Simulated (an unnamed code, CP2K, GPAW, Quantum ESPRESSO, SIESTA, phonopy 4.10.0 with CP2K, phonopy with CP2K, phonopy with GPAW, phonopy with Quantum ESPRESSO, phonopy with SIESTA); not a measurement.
Consider HfPb, space group Pm-3m.

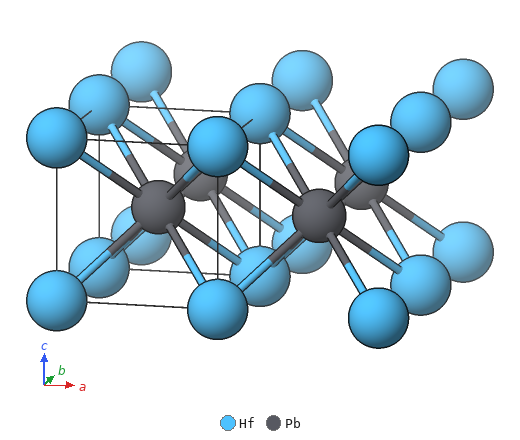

The structure (hafnium blue, lead dark grey). 2×2×1 cells are drawn. Some periodic images of atoms are drawn too.

The structure is cubic, space group Pm-3m (No. 221). Conventional cell: a = 3.648 Å, b = 3.648 Å, c = 3.648 Å, α = 90.00°, β = 90.00°, γ = 90.00°. Hf has 8 Pb at 3.16 Å nearest. Nearest to Pb lie 8 Hf at 3.16 Å. Farther neighbours are not listed.

```xyz
2
Lattice="3.6480 0.0000 0.0000 0.0000 3.6480 0.0000 0.0000 0.0000 3.6480" Properties=species:S:1:pos:R:3 pbc="T T T"
Hf    0.0000    0.0000    0.0000
Pb    1.8240    1.8240    1.8240
```

Level of theory: DFT PBE, Gaussian and plane waves, DZVP-MOLOPT-SR-GTH basis, GTH pseudopotentials, in phonopy 4.10.0 with CP2K 2026.2. Settings: grid guard on, DZVP-MOLOPT-SR-GTH basis, cutoff 800 Ry, smearing width 0.0999611 eV, 12×12×12 k-mesh, own relaxed cell on, 1×1×1 supercell, displacement 0.01 Å, n displaced cells 2.

No LO-TO term; unit eigenvectors of the mass-weighted matrix.

**Question.** Predict the vibrational modes at Γ.

2 atoms give 6 modes, of which three are translations at zero and 3 are optical. In the optical mode the centre of mass rests, so Hf takes the share M(Pb)/(M(Hf) + M(Pb)) = 54 % of the kinetic energy. The highest mode in this list at Γ, 98.9 cm⁻¹, has its largest share on Hf (54 % of the kinetic energy).

The modes at Γ (shares of kinetic energy by element, %):

| mode | frequency (cm⁻¹) | symmetry | Hf % | Pb % |
| --- | --- | --- | --- | --- |
| 1 | 0.0 | T1u | 46 | 54 |
| 2 | 0.0 | T1u | 46 | 54 |
| 3 | 0.0 | T1u | 46 | 54 |
| 4 | 98.9 | T1u | 54 | 46 |
| 5 | 98.9 | T1u | 54 | 46 |
| 6 | 98.9 | T1u | 54 | 46 |

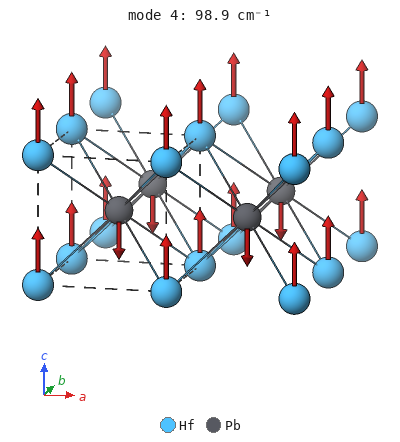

Displacement patterns of mode 4 at Γ; arrows are exaggerated. 2×2×1 cells are drawn.

Cost of the run (CP2K, forces on displaced supercells, PBE, HfPb, 2 atoms, k-mesh 12×12×12, basis DZVP-MOLOPT-SR-GTH, supercell 1×1×1): 4 min of wall time on 4 threads of Arm Neoverse N1, shared host.

[Host names and launcher messages were left out of these logs when they were recorded.]

[Logs are printed without paths, hosts, clocks, repeated set-up lines and the standing remarks that a program may print on its own settings, such as how far it seeks lower states.]

[Hosts, paths, dates, database ids (printed as entryN), source tags and the programs' standing remarks are cut or masked in the printed files.]

[This study's Quantum ESPRESSO runs used version 7.5.]
